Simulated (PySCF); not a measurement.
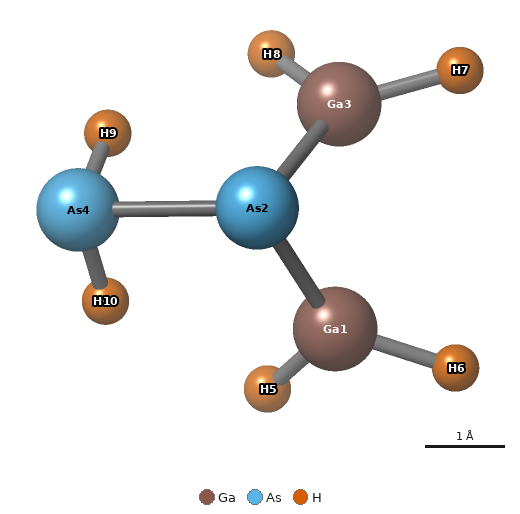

*The input geometry (ball-and-stick view, seen on its broad side; atoms are numbered from 1 in the order of the input). Sticks mark near contacts.*

**Geometry relaxation of Ga2As2H6**

Ga2As2H6, SMILES [GaH2][As]([GaH2])[AsH2], computed with PBE0-D3(BJ)/def2-SVP geometry optimisation, gas phase (PySCF 2.14.0).

Input:
```
{"job": {"xc": "PBE0", "basis": "def2-SVP", "d3": "d3bj", "grid": 2, "kind": "geom", "shake": 0.01}, "charge": 0, "multiplicity": 1}
Ga    -0.752604     0.096577     1.491068
As     1.414698    -0.743316     0.826224
Ga    -0.229723    -1.433376    -0.870032
As     2.116009     1.326723    -0.375793
H     -1.248656     1.638665     1.210293
H     -1.916657    -0.674615     2.289841
H     -1.154140    -2.727474    -0.791800
H     -0.394919    -0.656407    -2.274161
H      1.312656     0.999214    -1.626875
H      0.894888     2.148425     0.122710
```

The first line tells a small driver script what to run in PySCF; the rest is the geometry in Å.

Machine: 1 CPU thread, shared host.

Launched with:
```bash
OMP_NUM_THREADS=1 python <driver script> task.json out
```

What the program printed:
```
step   0  E = -8322.97670984  max force = 0.018434
step   1  E = -8322.98723055  max force = 0.007185
step   2  E = -8322.98911044  max force = 0.005418
step   3  E = -8322.99129565  max force = 0.002976
step   4  E = -8322.99203416  max force = 0.002712
step   5  E = -8322.99258351  max force = 0.002916
step   6  E = -8322.99288789  max force = 0.001750
step   7  E = -8322.99303844  max force = 0.001425
step   8  E = -8322.99313484  max force = 0.000836
step   9  E = -8322.99321135  max force = 0.001130
step  10  E = -8322.99326057  max force = 0.000801
step  11  E = -8322.99328745  max force = 0.000560
step  12  E = -8322.99329995  max force = 0.000255
optimisation converged
```

Trajectory as extended XYZ (Å, eV, eV/Å), 13 frames, from step=0 to step=12:
```
10
Properties=species:S:1:pos:R:3:forces:R:3 step=0 energy=-226479.73209
Ga   -0.7526    0.0966    1.4911   -0.9348   0.9479   0.7203
As    1.4147   -0.7433    0.8262   -0.6401   0.1475  -0.4442
Ga   -0.2297   -1.4334   -0.8700   -0.0068  -0.4203  -0.8879
As    2.1160    1.3267   -0.3758   -0.5342   0.1758   0.2483
H    -1.2487    1.6387    1.2103    0.5165  -0.6348   0.0028
H    -1.9167   -0.6746    2.2898    0.4923  -0.1410  -0.1873
H    -1.1541   -2.7275   -0.7918    0.2060   0.1197   0.2805
H    -0.3949   -0.6564   -2.2742    0.2343  -0.0417   0.4770
H     1.3127    0.9992   -1.6269    0.1587  -0.0491  -0.1730
H     0.8949    2.1484    0.1227    0.5081  -0.1040  -0.0366
10
Properties=species:S:1:pos:R:3:forces:R:3 step=1 energy=-226480.01837
Ga   -0.8338    0.1405    1.5292   -0.2340   0.0758   0.3694
As    1.2727   -0.7166    0.7704   -0.1497   0.1813  -0.2179
Ga   -0.2654   -1.4601   -0.9324    0.0330  -0.3618  -0.2294
As    2.1141    1.3233   -0.3687    0.0574  -0.1719  -0.0350
H    -1.2469    1.6255    1.2976    0.1188   0.2725  -0.0559
H    -1.8706   -0.7518    2.2961    0.0559  -0.2047   0.0467
H    -1.1263   -2.7541   -0.6968    0.0112  -0.0303   0.1033
H    -0.3767   -0.7223   -2.3088    0.1050   0.1078  -0.0643
H     1.3844    1.0622   -1.6852    0.0807  -0.0040  -0.0122
H     0.9900    2.2277    0.1003   -0.0782   0.1352   0.0954
10
Properties=species:S:1:pos:R:3:forces:R:3 step=2 energy=-226480.06952
Ga   -0.8602    0.1450    1.5507   -0.2396   0.2377   0.2786
As    1.2373   -0.7086    0.7522   -0.1492   0.1579  -0.1869
Ga   -0.2745   -1.4879   -0.9554    0.0271  -0.2449  -0.2403
As    2.1105    1.3248   -0.3661   -0.0145  -0.0452   0.0760
H    -1.2230    1.6658    1.3277    0.1161  -0.0455   0.0271
H    -1.8788   -0.7740    2.3271    0.1047  -0.0668  -0.0305
H    -1.1256   -2.7869   -0.6951    0.0259   0.0191   0.0621
H    -0.3570   -0.7516   -2.3438    0.0843   0.0162   0.0308
H     1.4139    1.0861   -1.7026    0.0063  -0.0028  -0.0082
H     0.9988    2.2617    0.1067    0.0389  -0.0257  -0.0088
10
Properties=species:S:1:pos:R:3:forces:R:3 step=3 energy=-226480.12899
Ga   -0.9146    0.1772    1.5997    0.0211   0.1425   0.0877
As    1.1503   -0.6824    0.7116   -0.1530   0.0194  -0.0328
Ga   -0.2823   -1.5365   -1.0154    0.0444  -0.0703  -0.1105
As    2.0894    1.3215   -0.3583    0.0675   0.0605   0.0450
H    -1.1651    1.7276    1.4280   -0.0074  -0.1120   0.0803
H    -1.8833   -0.7922    2.3751    0.0340   0.0357  -0.0476
H    -1.1166   -2.8331   -0.7024    0.0011   0.0331  -0.0108
H    -0.2815   -0.8212   -2.4188    0.0278  -0.0628   0.0403
H     1.4406    1.1178   -1.7237   -0.0514   0.0127   0.0020
H     1.0048    2.2958    0.1058    0.0160  -0.0586  -0.0536
10
Properties=species:S:1:pos:R:3:forces:R:3 step=4 energy=-226480.14908
Ga   -0.9383    0.2045    1.6344    0.1395   0.0455   0.0070
As    1.0943   -0.6689    0.6921   -0.1003   0.0090   0.0229
Ga   -0.2784   -1.5643   -1.0530    0.0420  -0.0096  -0.0220
As    2.0784    1.3197   -0.3591    0.0497   0.0604   0.0047
H    -1.1387    1.7619    1.5258   -0.0487  -0.0562   0.0729
H    -1.8860   -0.7921    2.3915   -0.0340   0.0345  -0.0220
H    -1.1196   -2.8483   -0.7204   -0.0213   0.0142  -0.0305
H    -0.2117   -0.8782   -2.4653    0.0058  -0.0634  -0.0082
H     1.4404    1.1326   -1.7330   -0.0361   0.0035   0.0056
H     1.0010    2.3075    0.0886    0.0036  -0.0379  -0.0303
10
Properties=species:S:1:pos:R:3:forces:R:3 step=5 energy=-226480.16403
Ga   -0.9498    0.2371    1.6759    0.1500  -0.0553  -0.0259
As    1.0405   -0.6531    0.6775   -0.0228   0.0211   0.0330
Ga   -0.2654   -1.5911   -1.0900    0.0200   0.0261   0.0338
As    2.0656    1.3208   -0.3683    0.0027   0.0280  -0.0270
H    -1.1153    1.7967    1.6592   -0.0491   0.0063   0.0492
H    -1.8966   -0.7836    2.3972   -0.0659   0.0308  -0.0073
H    -1.1342   -2.8535   -0.7527   -0.0288   0.0021  -0.0292
H    -0.1189   -0.9529   -2.5161    0.0008  -0.0523  -0.0334
H     1.4257    1.1384   -1.7430   -0.0039  -0.0044   0.0053
H     0.9899    2.3156    0.0619   -0.0030  -0.0024   0.0014
10
Properties=species:S:1:pos:R:3:forces:R:3 step=6 energy=-226480.17231
Ga   -0.9478    0.2601    1.7115    0.0806  -0.0900  -0.0269
As    1.0068   -0.6393    0.6696    0.0367   0.0303   0.0051
Ga   -0.2501   -1.6106   -1.1138   -0.0034   0.0340   0.0486
As    2.0521    1.3260   -0.3827   -0.0316  -0.0020  -0.0243
H    -1.0938    1.8187    1.7808   -0.0218   0.0283   0.0260
H    -1.9168   -0.7693    2.3908   -0.0578   0.0225  -0.0041
H    -1.1564   -2.8487   -0.7862   -0.0227   0.0014  -0.0084
H    -0.0344   -1.0260   -2.5536    0.0080  -0.0325  -0.0317
H     1.4051    1.1391   -1.7538    0.0131  -0.0053   0.0019
H     0.9770    2.3243    0.0390   -0.0012   0.0133   0.0138
10
Properties=species:S:1:pos:R:3:forces:R:3 step=7 energy=-226480.17641
Ga   -0.9389    0.2682    1.7320    0.0047  -0.0733  -0.0171
As    0.9969   -0.6310    0.6652    0.0540   0.0224  -0.0173
Ga   -0.2392   -1.6212   -1.1228   -0.0143   0.0262   0.0335
As    2.0401    1.3339   -0.3953   -0.0336  -0.0122  -0.0097
H    -1.0720    1.8253    1.8583    0.0055   0.0223   0.0101
H    -1.9404   -0.7547    2.3762   -0.0291   0.0114  -0.0088
H    -1.1789   -2.8374   -0.8049   -0.0133   0.0078   0.0142
H     0.0221   -1.0820   -2.5737    0.0137  -0.0150  -0.0143
H     1.3863    1.1414   -1.7621    0.0122  -0.0017  -0.0012
H     0.9655    2.3318    0.0288    0.0003   0.0120   0.0106
10
Properties=species:S:1:pos:R:3:forces:R:3 step=8 energy=-226480.17903
Ga   -0.9284    0.2651    1.7385   -0.0430  -0.0330  -0.0086
As    1.0029   -0.6278    0.6617    0.0425   0.0092  -0.0209
Ga   -0.2332   -1.6256   -1.1223   -0.0137   0.0123   0.0100
As    2.0305    1.3430   -0.4039   -0.0178  -0.0088   0.0020
H    -1.0489    1.8221    1.8980    0.0214   0.0071   0.0018
H    -1.9627   -0.7439    2.3545   -0.0006  -0.0028  -0.0139
H    -1.2005   -2.8208   -0.8046   -0.0062   0.0137   0.0272
H     0.0556   -1.1228   -2.5822    0.0130  -0.0030   0.0021
H     1.3707    1.1480   -1.7671    0.0039   0.0016  -0.0024
H     0.9555    2.3371    0.0291    0.0005   0.0038   0.0026
10
Properties=species:S:1:pos:R:3:forces:R:3 step=9 energy=-226480.18112
Ga   -0.9186    0.2556    1.7351   -0.0581   0.0115  -0.0037
As    1.0173   -0.6275    0.6580    0.0184  -0.0025  -0.0112
Ga   -0.2303   -1.6261   -1.1166   -0.0063  -0.0020  -0.0076
As    2.0231    1.3528   -0.4097    0.0032  -0.0001   0.0067
H    -1.0240    1.8131    1.9158    0.0240  -0.0076  -0.0006
H    -1.9825   -0.7392    2.3241    0.0192  -0.0163  -0.0158
H    -1.2226   -2.7975   -0.7861   -0.0026   0.0151   0.0262
H     0.0757   -1.1548   -2.5841    0.0066   0.0030   0.0116
H     1.3573    1.1580   -1.7699   -0.0044   0.0028  -0.0016
H     0.9460    2.3400    0.0350   -0.0001  -0.0040  -0.0041
10
Properties=species:S:1:pos:R:3:forces:R:3 step=10 energy=-226480.18246
Ga   -0.9138    0.2466    1.7268   -0.0412   0.0338  -0.0035
As    1.0307   -0.6275    0.6552   -0.0011  -0.0049   0.0001
Ga   -0.2297   -1.6244   -1.1100    0.0012  -0.0087  -0.0073
As    2.0201    1.3602   -0.4128    0.0148   0.0047   0.0049
H    -1.0055    1.8039    1.9211    0.0146  -0.0127   0.0014
H    -1.9942   -0.7432    2.2928    0.0225  -0.0210  -0.0132
H    -1.2409   -2.7734   -0.7586   -0.0023   0.0105   0.0132
H     0.0847   -1.1754   -2.5824   -0.0012   0.0027   0.0096
H     1.3496    1.1667   -1.7709   -0.0069   0.0018   0.0001
H     0.9406    2.3410    0.0403   -0.0004  -0.0062  -0.0054
10
Properties=species:S:1:pos:R:3:forces:R:3 step=11 energy=-226480.18319
Ga   -0.9142    0.2425    1.7193   -0.0118   0.0288  -0.0058
As    1.0375   -0.6260    0.6541   -0.0096   0.0003   0.0048
Ga   -0.2303   -1.6228   -1.1050    0.0044  -0.0062   0.0047
As    2.0217    1.3640   -0.4147    0.0137   0.0024   0.0013
H    -0.9983    1.7984    1.9245    0.0024  -0.0085   0.0035
H    -1.9972   -0.7531    2.2683    0.0139  -0.0165  -0.0079
H    -1.2535   -2.7548   -0.7347   -0.0030   0.0034  -0.0009
H     0.0873   -1.1870   -2.5799   -0.0054  -0.0005   0.0020
H     1.3480    1.1713   -1.7715   -0.0043   0.0003   0.0010
H     0.9407    2.3417    0.0411   -0.0002  -0.0035  -0.0026
10
Properties=species:S:1:pos:R:3:forces:R:3 step=12 energy=-226480.18353
Ga   -0.9172    0.2432    1.7152    0.0086   0.0113  -0.0067
As    1.0385   -0.6231    0.6545   -0.0091   0.0056   0.0039
Ga   -0.2313   -1.6219   -1.1015    0.0029  -0.0007   0.0131
As    2.0259    1.3647   -0.4162    0.0068  -0.0017  -0.0013
H    -1.0011    1.7971    1.9288   -0.0048  -0.0019   0.0035
H    -1.9950   -0.7632    2.2539    0.0035  -0.0080  -0.0033
H    -1.2605   -2.7451   -0.7217   -0.0025  -0.0012  -0.0073
H     0.0865   -1.1923   -2.5778   -0.0050  -0.0028  -0.0036
H     1.3503    1.1718   -1.7721   -0.0005  -0.0004   0.0010
H     0.9452    2.3431    0.0385    0.0003  -0.0001   0.0007
```

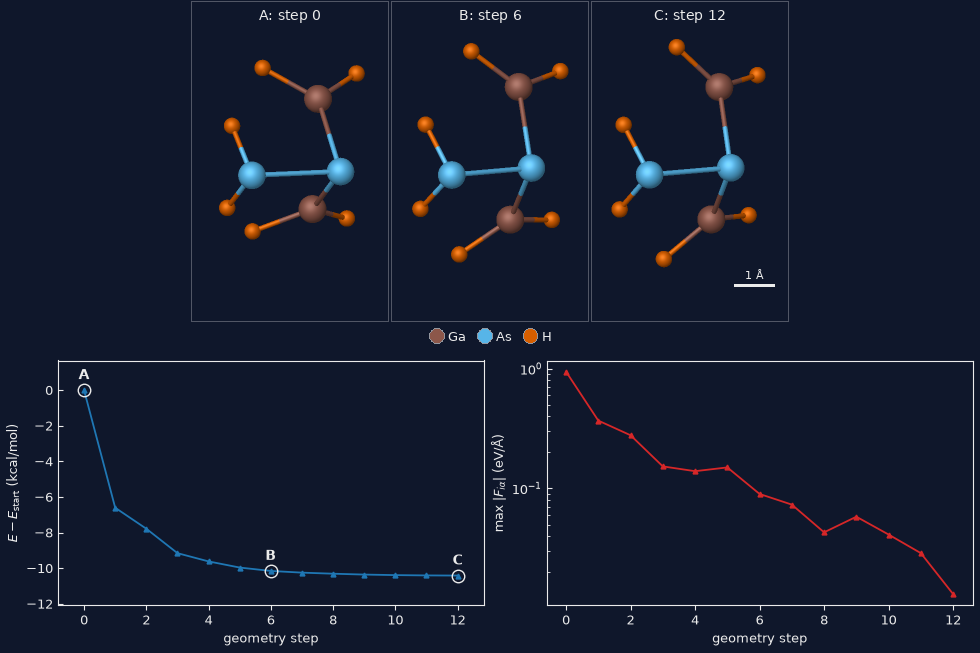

*Frames of the relaxation (ball-and-stick view, seen at a tilt) above the curves, on which the letters mark them (steps are counted from 0).*

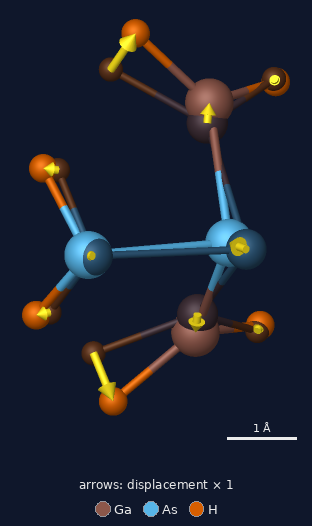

*Start (faint) and end (solid) with the displacements as yellow arrows, at true length (ball-and-stick view, seen at a tilt). The two geometries are laid on each other by the best rigid fit.*

The largest moves after the best rigid fit, 0.78 Å, are those of H5 and H8. By element the largest moves are H 0.78 Å, As 0.43 Å, Ga 0.31 Å. Distances before and after: As2–Ga3 2.461 → 2.386 Å, Ga1–H5 1.644 → 1.571 Å, Ga1–H6 1.609 → 1.570 Å, As2–As4 2.494 → 2.464 Å. Among the angles that change: Ga1–As2–Ga3 71.8° → 92.5°, H5–Ga1–H6 108.4° → 123.4°, H7–Ga3–H8 112.0° → 123.8°. The energy falls by 10.4 kcal/mol in 12 geometry steps. Largest force component: 0.95 eV/Å at the start, 0.013 eV/Å at the end. (Atoms are counted from 1 in the order of the input.)

Results in brief:

| quantity | value |
| --- | --- |
| outcome | converged |
| total energy | −8322.993300 hartree |
| dipole moment | 0.88 D |
| point group | Cs |
| wall time | 5.9 min |
| peak memory | 0.86 GiB |

Hardware: one thread of Arm Neoverse V1. The machine was shared with other jobs.
